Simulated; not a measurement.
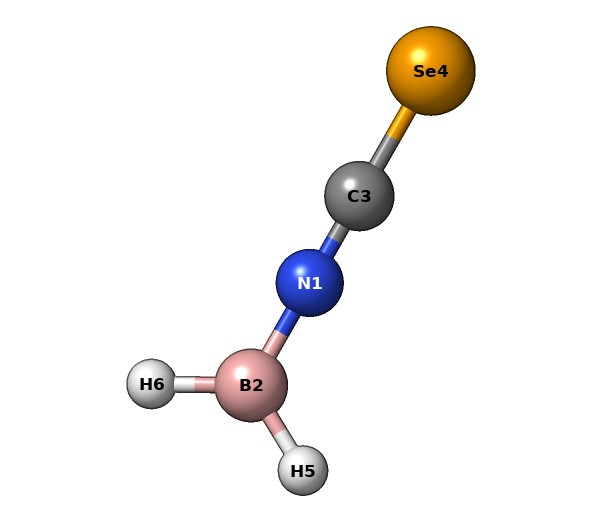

Atoms carry their numbers in the input. The computed structure is the end point of a PBE0-D4/def2-TZVP optimisation. No frequency run is at hand to confirm it as a minimum.

What is the geometry at N1?

Answer. N1 has 2 neighbours (B2 at 1.40, C3 at 1.19 Å); the arrangement is linear.

Describe the coordination of atom 2.

Answer. B2 has 3 neighbours (N1 at 1.40, H5 at 1.19, H6 at 1.19 Å); the arrangement is trigonal planar.

Describe the coordination of atom 3.

Answer. C3 has 2 neighbours (N1 at 1.19, Se4 at 1.71 Å); the arrangement is linear.

The PBE0-D4/def2-TZVP run behind this (6 atoms in its input) took 16 s of wall time on 2 threads of Arm Neoverse V2. The host was shared, so the time is rough. The program was a development build.
